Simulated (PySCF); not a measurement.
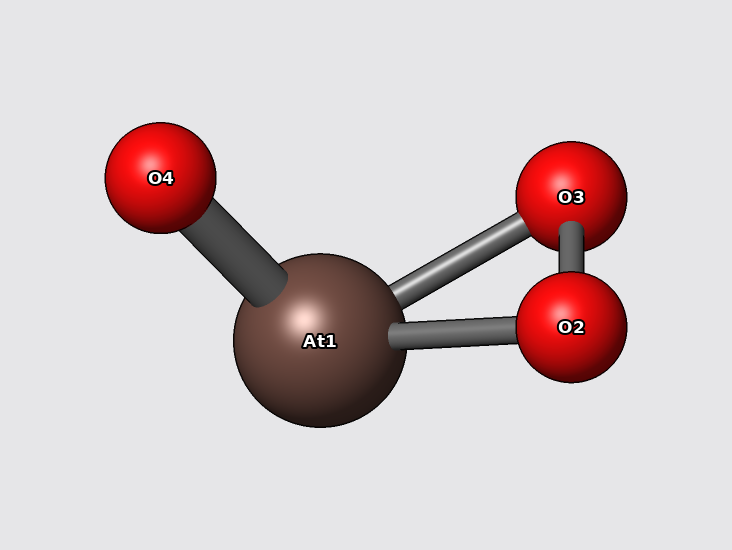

The thickness of each stick grows with its Mayer bond order. State: charge +1, singlet. The computed structure is the end point of a PBE0/def2-TZVP with core potentials optimisation. Method: PBE0/def2-TZVP, core potentials on At (PySCF 2.14.0).

Question: Which bond has the highest Mayer bond order?

Answer: At1–O4, 1.91, at a length of 1.827 Å.

Question: Which bond has the lowest Mayer bond order?

Answer: O2–O3, 0.88, at 1.462 Å.

List the Mayer bond orders of At1–O2, At1–O4, O2–O3 (one bond of each equivalent set).

| bond | Mayer order | length (Å) |
| --- | --- | --- |
| At1–O2 | 0.98 | 2.023 |
| At1–O4 | 1.91 | 1.827 |
| O2–O3 | 0.88 | 1.462 |

The PySCF run behind this (4 atoms in its input) took 49 s on 4 threads (processor not recorded).
